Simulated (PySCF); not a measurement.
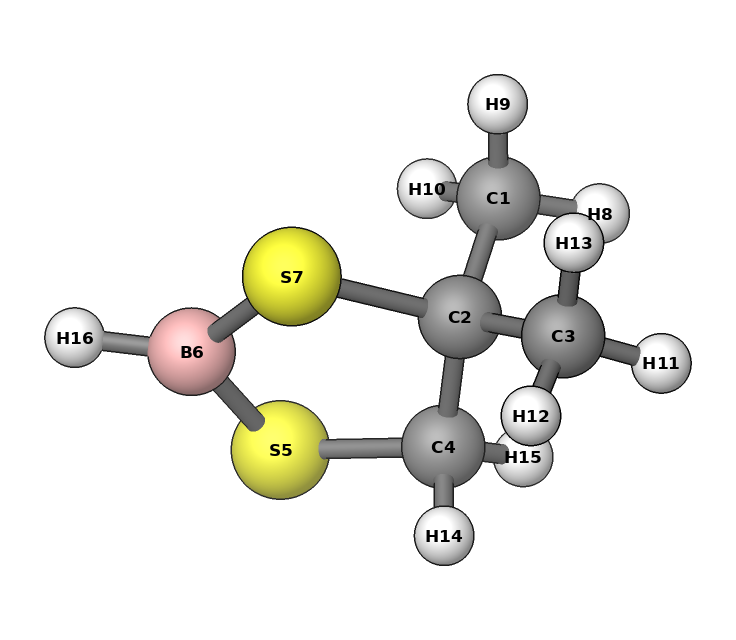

Computed geometry: GFN2-xTB optimisation. No frequency run is at hand to confirm it as a minimum. Properties computed with B3LYP/pcJ-1 indirect spin-spin coupling, non-relativistic, gas phase (PySCF 2.14.0). Isotopes: 11B, 13C, 1H, 33S.

Give the spin–spin coupling constants of these pairs, with the number of bonds between them: S5/B6, B6/H16, B6/S7, C2/B6, C3/B6, B6/H15.

```json
{"pair": "S5, B6", "bonds apart": "1", "J (Hz)": "−8.2"}
{"pair": "B6, H16", "bonds apart": "1", "J (Hz)": "161.6"}
{"pair": "B6, S7", "bonds apart": "1", "J (Hz)": "−8.5"}
{"pair": "C2, B6", "bonds apart": "2", "J (Hz)": "0.6"}
{"pair": "C3, B6", "bonds apart": "3", "J (Hz)": "2.8"}
{"pair": "B6, H15", "bonds apart": "3", "J (Hz)": "6.6"}
```

The geometry is semi-empirical. Around B such bond lengths and angles can be off by a tenth of an ångström or more and by several degrees, and values that hang on the shape move with them.

Time and hardware: the B3LYP/pcJ-1 indirect spin-spin coupling run behind this (16 atoms in its input) took 2.8 min on one thread of Arm Neoverse N1, with a peak memory of 1.2 GiB. The host was shared with other jobs.
